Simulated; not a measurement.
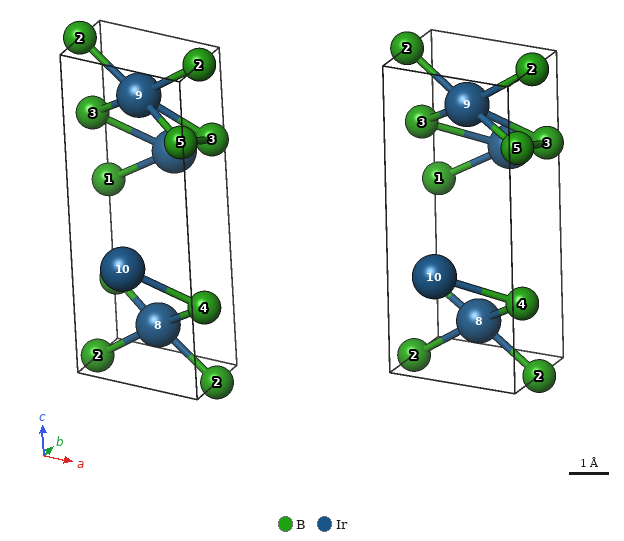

Two geometries of crystalline B₃Ir₂ (a generated structure, set up in P1) (coarse preliminary run), drawn at one scale. One is the start of a relaxation, the other its converged end. The picture is a ball-and-stick view of the cell of the calculation, seen slightly off an axis.

All numbers below come from DFT PBE, scalar-relativistic, plane waves, PAW. Set-up: plane-wave cutoff 420 eV; k-point mesh 6 × 4 × 2; occupations gaussian; smearing width 0.1 eV; no spin polarisation; cell and atoms relaxed; force threshold 0.04 eV/Å; at most 70 steps.

Which one is relaxed?

Answer. The left one is the relaxed one. The energy falls by 10.3 meV per atom in 13 accepted moves (15 points after the start). Largest force component: 0.13 eV/Å at the start, 0.02 eV/Å at the end. The pressure goes from 0.03 to 0.00 GPa. The line search rejected the trial step at point 7 of the run. At 1 point the geometry stayed and the basis and grid were re-selected for the new cell (energy shift of 0.4 meV per atom at most each time). The atom that moves furthest relative to the cell is an Ir atom (0.28 Å along [−1 −3 −1]). By element the largest moves are Ir 0.28 Å, B 0.26 Å. The volume changes by −0.3 %, with a 3.518 → 3.452 Å (−1.9 %), b 4.794 → 4.833 Å (+0.8 %), c 8.287 → 8.605 Å (+3.8 %), α 94.8° → 96.1°, β 94.0° → 97.5°, γ 97.1° → 103.0°. Among the contacts that change: B–B 2.184 → 2.598 Å, B–Ir 2.777 → 2.374 Å, B–Ir 2.380 → 2.238 Å, Ir–Ir 2.827 → 2.718 Å. Bond angles that change, for instance: B–Ir–B 132.6° → 113.5°, B–Ir–B 121.5° → 104.4°, Ir–B–Ir 95.9° → 113.0°. The space group (tolerance 0.01 Å) goes from P1 (No. 1) to P-1 (No. 2). The run took 2.3 min on 1 thread of Intel(R) Xeon(R) 6975P-C (Granite Rapids), on a shared host, peak memory 0.49 GiB.

Limits of the set-up: the k-point mesh is coarse for a cell with partly filled bands.
